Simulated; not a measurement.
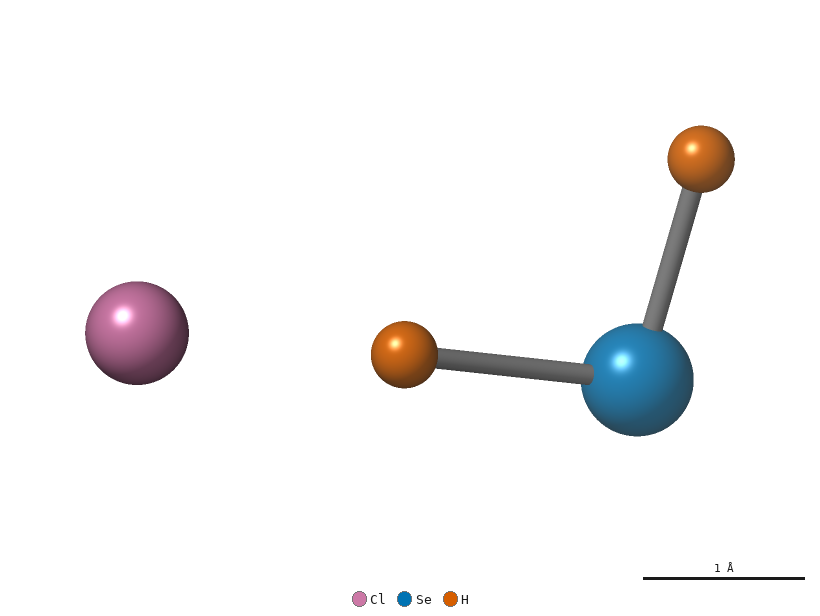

Source: calculation with the program.

A ball-and-stick model of a molecule. Every bond is drawn as one stick, whatever its order.

State: charge −1, singlet. Geometry: a pair of rigid molecules at a changed separation.

What does the picture show?

The species is ClH2Se(-). SMILES: `[Cl-].[SeH2]`. Judged by distances it falls into 2 fragments: Cl, H2Se. All atoms lie on one plane. Coordination: 1 Se bent.

The PBE-D4/def2-TZVPPD run behind this (4 atoms in its input) took 1.1 s of wall time on 2 threads of Arm Neoverse V2. The host was shared, and the program was a development build.
